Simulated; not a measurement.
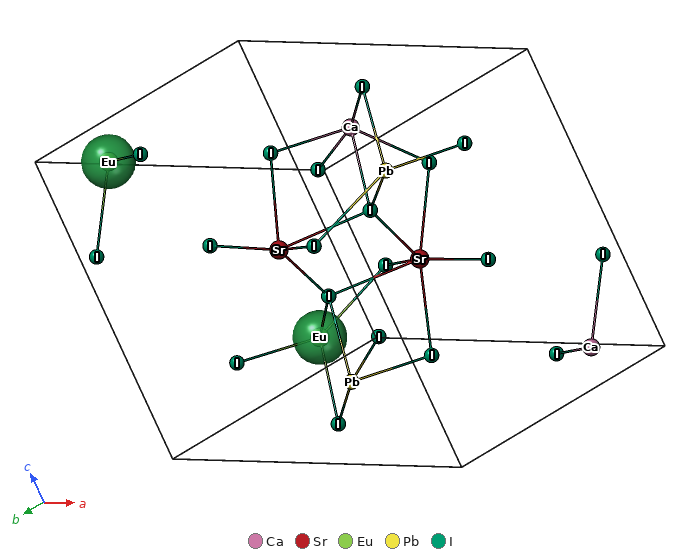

The picture shows: SrCaEuPbI8. Isosurface of the spin density (up minus down) at +0.2 e/Å³ (green), seen at an oblique angle. Sticks mark near contacts.

Built by placing these elements on a known structure type; Hubbard U of 6 eV on Eu f only; spin-polarised.

Theory: DFT PBEsol+U, scalar-relativistic, plane waves, PAW.

Core electrons are frozen (PAW), and the valence fields are smoothed inside the atomic spheres.

Q: Describe the spin distribution.

A: The spin density sits on Eu: +6.9 μB (×2) in one cell of 24 atoms: parallel moments (a ferromagnetic arrangement) in this solution. The cell of the calculation (24 atoms) carries 14.0 μB of net spin moment.

Run time: the PBEsol+U cell relaxation behind this (24 atoms in its input) took 5.7 min on 8 threads of Arm Neoverse V2, with a peak memory of 8.1 GiB. The host was shared with other jobs. The program was a development build.
